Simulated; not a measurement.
System: the neptunium ion Np⁷⁸⁺, configuration [Ne] 3s2 3p3. Level of theory: scalar-relativistic Kohn-Sham, PBEsol, spin-unpolarised, spherical densities, point nucleus. Computed with the in-house radial solver.

```
Z 93
configuration [Ne] 3s2 3p3 4s0 3d0 4p0
relativity scalar-relativistic
functional pbe_sol,pbe_sol
spin unpolarised
nucleus point
c 137.035999084
```

Wanted: the radial probability densities P² of 1s, 2s and 2p.

1s: outer maximum at 0.00795 bohr, ⟨r⟩ = 0.0134 bohr, 0 nodes, eigenvalue −126.5 keV; 2p: outer maximum at 0.0404 bohr, ⟨r⟩ = 0.0520 bohr, 0 nodes, eigenvalue −25.59 keV; 2s: outer maximum at 0.0472 bohr, ⟨r⟩ = 0.0558 bohr, 1 node, eigenvalue −29.44 keV.

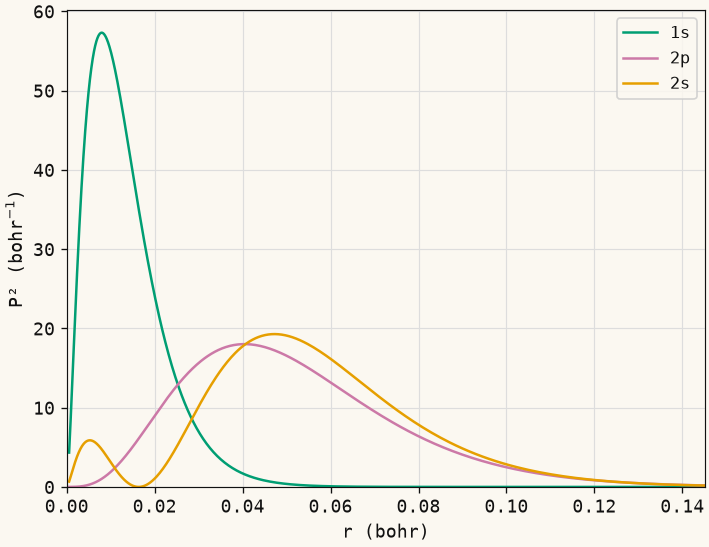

The run behind this took 0.11 s of wall time on one thread (processor not recorded).
